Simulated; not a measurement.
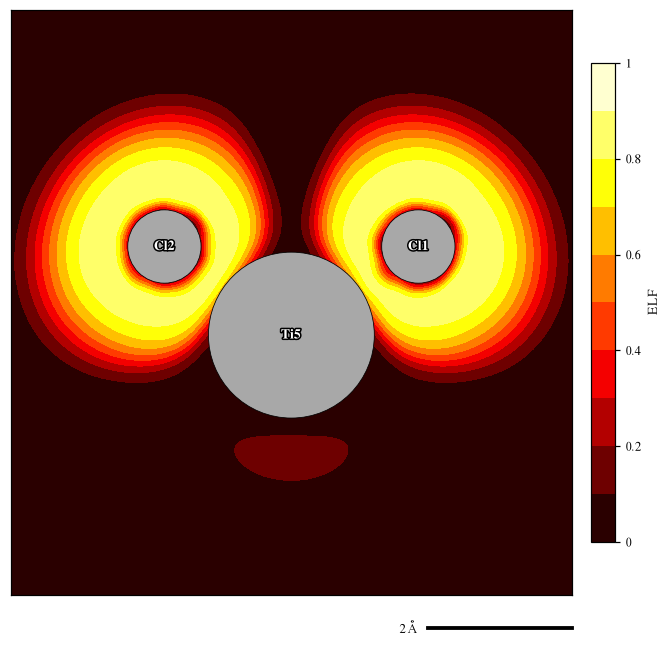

Figure. Cl2I2Ti (SMILES [Cl][Ti]([Cl])([I])[I]). Electron localisation function on the plane of atoms Cl1, Ti5 and Cl2. Grey discs cover the atomic cores.

Geometry: PBE0-D4/def2-SVP; core potentials replace the inner electrons of I.

These are results of isolated molecule in a Gaussian basis; Kohn-Sham density functional theory, functional PBE0, not measurements.

```xyz
5

Cl   -0.3440   -0.4150    2.0745
Cl    1.7050   -1.2296   -0.6784
I    -2.0108   -0.6241   -1.3638
I     0.5664    2.4084   -0.3429
Ti    0.0423   -0.0423   -0.0078
```

Question: Read the bonding off the picture.

Answer: Atoms in the plane: Cl and Ti. Ti–Cl (2.15 Å): the ELF peaks at about 0.85 in the valence shell of Cl, 0.8 Å from its nucleus, and is about 0.50 at the midpoint.

Run time: the run behind this (5 atoms in its input) took 25 s (wall time) on 2 threads of Arm Neoverse V1. The host was shared, so the time is rough. The program was a development build.
